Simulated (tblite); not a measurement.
## Energy and gradient calculation of C4H9N (charge +1)

System: C4H9N, charge +1, multiplicity 2.
Method: GFN1-xTB, R-SCC (tblite 0.8.0).

The geometry is that of the parent species in another charge or spin state. The geometry comes from this level: GFN2-xTB.

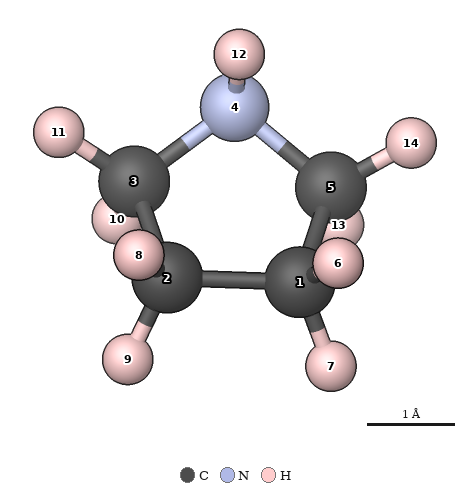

*The structure (ball-and-stick view, seen at a tilt; atoms are numbered from 1 in the order of the input).*

**The input (run.py)**
```python
# GFN1-xTB energy and gradient with ASE
import json
import numpy as np
from ase.io import read
from tblite.ase import TBLite
from ase.units import Debye

molecule = read("input.xyz")
start = molecule.get_positions()

molecule.calc = TBLite(method="GFN1-xTB", charge=1, multiplicity=2, accuracy=0.1)
print(f"E: {molecule.get_potential_energy():.6f} eV")
print(f"Dipole: {np.linalg.norm(molecule.get_dipole_moment()) / Debye:.4f} D")
for a, q in zip(molecule, molecule.get_charges()):
    print(f"{a.symbol}{a.index + 1} {q:+.4f}")
print("Forces (eV/angstrom):")
for a, F in zip(molecule, molecule.get_forces()):
    print(f"{a.symbol:<2} {F[0]:11.6f} {F[1]:11.6f} {F[2]:11.6f}")
json.dump(dict(energy=molecule.get_potential_energy(), forces=molecule.get_forces().tolist(), dipole=molecule.get_dipole_moment().tolist(), charges=molecule.get_charges().tolist(),
               symbols=molecule.get_chemical_symbols(), start=start.tolist(), final=molecule.positions.tolist()), open("results.json", "w"))
```

**File input.xyz**
```
14

C     -0.900700     0.723960     0.238580
C      0.023650    -0.071200     1.177580
C      1.077030    -0.686460     0.229950
N      0.464720    -0.749830    -1.087280
C     -0.304520     0.481260    -1.166380
H     -1.922690     0.346980     0.288680
H     -0.920220     1.784600     0.481750
H     -0.529410    -0.857920     1.691290
H      0.488940     0.561460     1.930810
H      1.944600    -0.024020     0.155470
H      1.417900    -1.670290     0.549830
H     -0.169630    -1.543880    -1.123250
H      0.391950     1.286040    -1.419970
H     -1.061630     0.419310    -1.947060
```

Run on 1 thread of Intel Xeon @ 2.50GHz (Skylake/Cascade Lake), 189 GiB of memory available, shared host.

Launched with:
```bash
python run.py
```

**Log**
```
------------------------------------------------------------
  cycle        total energy    energy error   density error
------------------------------------------------------------
      1     -15.96162005380  -1.6161014E+01   5.4336852E-01
      2     -15.97659653373  -1.4976480E-02   3.1721073E-01
      3     -15.87794057429   9.8655959E-02   1.4693799E-01
      4     -15.96675330056  -8.8812726E-02   5.9599180E-02
      5     -15.97474162168  -7.9883211E-03   3.3899989E-02
      6     -15.97791007203  -3.1684503E-03   1.7324234E-02
      7     -15.97905498023  -1.1449082E-03   4.5010579E-03
      8     -15.97916531062  -1.1033038E-04   3.5506506E-04
      9     -15.97915133472   1.3975898E-05   1.7391636E-03
     10     -15.97916605793  -1.4723211E-05   1.1874820E-04
     11     -15.97916600716   5.0766346E-08   1.2607649E-04
     12     -15.97916604330  -3.6135798E-08   1.0779009E-04
     13     -15.97916609905  -5.5749421E-08   1.5872058E-05
     14     -15.97916610022  -1.1737917E-09   2.1675138E-06
     15     -15.97916610024  -1.7614354E-11   4.4673375E-07
------------------------------------------------------------

 total:                                   0.025 sec
E: -434.815257 eV
Dipole: 1.7960 D
C1 -0.0387
C2 -0.0385
C3 +0.0790
N4 -0.1374
C5 +0.0790
H6 +0.0857
H7 +0.0916
H8 +0.0852
H9 +0.0920
H10 +0.1148
H11 +0.0923
H12 +0.2872
H13 +0.1155
H14 +0.0923
Forces (eV/angstrom):
C     0.302727   -0.143498   -0.068575
C     0.034007    0.074177   -0.334352
C     0.590333   -0.579661   -0.324820
N    -1.610124    1.271294    2.657888
C     0.027384   -0.119459   -0.865406
H    -0.052794   -0.021544   -0.116212
H     0.038081    0.088624   -0.054501
H     0.050489   -0.117292    0.001942
H     0.111980    0.031607    0.014013
H     0.101485    0.095385    0.118717
H     0.028999   -0.122056   -0.067694
H     0.391888   -0.556739   -0.855265
H     0.000331    0.183442    0.011666
H    -0.014788   -0.084279   -0.117400
```

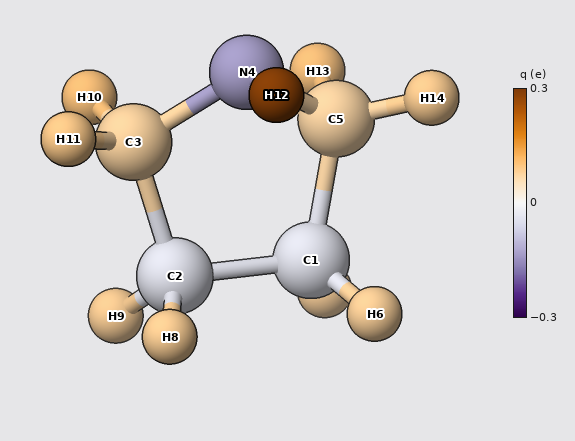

*Mulliken charges, as the colour of each atom (ball-and-stick view, seen at a tilt; atoms are numbered from 1 in the order of the input).*

By element: C −0.04 to +0.08, N −0.14 and H +0.09 to +0.29 e.

**Results in brief**

```json
{"quantity": "outcome", "value": "converged"}
{"quantity": "total energy", "value": "−15.979166 hartree"}
{"quantity": "largest force", "value": "3.358 eV/Å"}
{"quantity": "wall time", "value": "1.4 s"}
{"quantity": "peak memory", "value": "0.091 GiB"}
```

**Notes**

The record of the run, not the program, notes: no spin polarisation.
